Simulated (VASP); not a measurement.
CrBr$_{2}$

```yaml
crystal:
  lattice:
    - [3.30753, 0.00000, 3.30753]
    - [-3.30753, 3.30753, 0.00000]
    - [-13.23012, -13.23012, 13.23012]
  atoms:
    - { symbol: Cr, position: [0.00000, 0.00000, 0.00000] }
    - { symbol: Cr, position: [0.66667, 0.33333, 0.33333] }
    - { symbol: Cr, position: [0.33333, 0.66667, 0.66667] }
    - { symbol: Cr, position: [0.33333, 0.66667, 0.16667] }
    - { symbol: Cr, position: [0.00000, 0.00000, 0.50000] }
    - { symbol: Cr, position: [0.66667, 0.33333, 0.83333] }
    - { symbol: Br, position: [0.33333, 0.66667, 0.29167] }
    - { symbol: Br, position: [0.00000, 0.00000, 0.62500] }
    - { symbol: Br, position: [0.66667, 0.33333, 0.95833] }
    - { symbol: Br, position: [0.00000, 0.00000, 0.12500] }
    - { symbol: Br, position: [0.66667, 0.33333, 0.45833] }
    - { symbol: Br, position: [0.33333, 0.66667, 0.79167] }
    - { symbol: Br, position: [0.66667, 0.33333, 0.20833] }
    - { symbol: Br, position: [0.33333, 0.66667, 0.54167] }
    - { symbol: Br, position: [0.00000, 0.00000, 0.87500] }
    - { symbol: Br, position: [0.33333, 0.66667, 0.04167] }
    - { symbol: Br, position: [0.00000, 0.00000, 0.37500] }
    - { symbol: Br, position: [0.66667, 0.33333, 0.70833] }
```

Space group Fm-3m; a generated structure, not necessarily the stable one; built by placing these elements on a known structure type; spin-polarised.

Method: VASP Kohn-Sham DFT of a periodic cell, PBEsol, VASP PAW PBE potentials, recommended (VASP).

In a PAW calculation such maps are meaningful between the atoms, not at the nuclei.

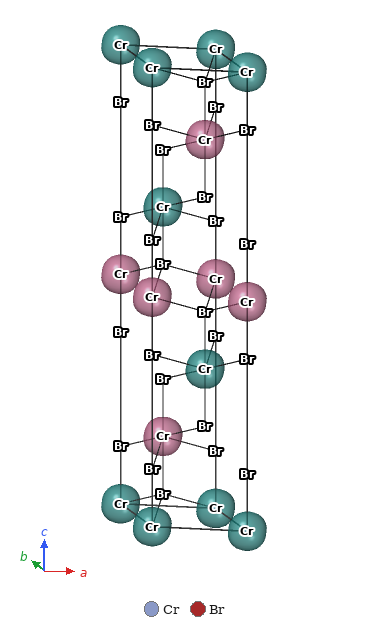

Figure 1. Isosurfaces of the spin density at +0.2 (teal) and −0.2 e/Å³ (pink), seen slightly off an axis. Sticks mark near contacts.

Question: Where is the spin, and how is it ordered?

Answer: The spin density sits on Cr: +3.7 μB (×3) and −3.7 μB (×3) in one cell of 18 atoms, with smaller moments on Br (±0.05 μB): antiferromagnetic in this solution, which needn't be the ground state, with some nearest magnetic neighbours parallel and some opposed. The cell of the calculation (6 atoms) carries 0.0 μB of net spin moment.

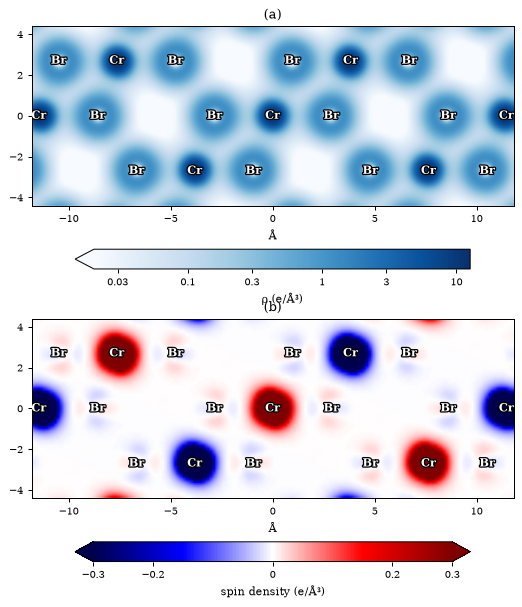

Figure 2. (a) valence electron density; (b) spin density (up minus down) on the (110) plane of the cell of the magnetic structure.

Question: What do the fields say about this system?

Answer: The section cuts through Cr and Br sites. Cr–Br (2.86 Å): ρ at the midpoint is about 0.23 e/Å³, with its minimum of 0.19 e/Å³ about 1.3 Å from Cr. Between the atoms the lowest density in this plane is 0.006 e/Å³.

The PBEsol single point behind this (6 atoms in its input) took 3.2 min on one MPI rank of Intel Xeon 6975P-C (Granite Rapids). Launch command: `mpirun -np 1 vasp_std > vasp.out`. The host was shared, so the time is rough.
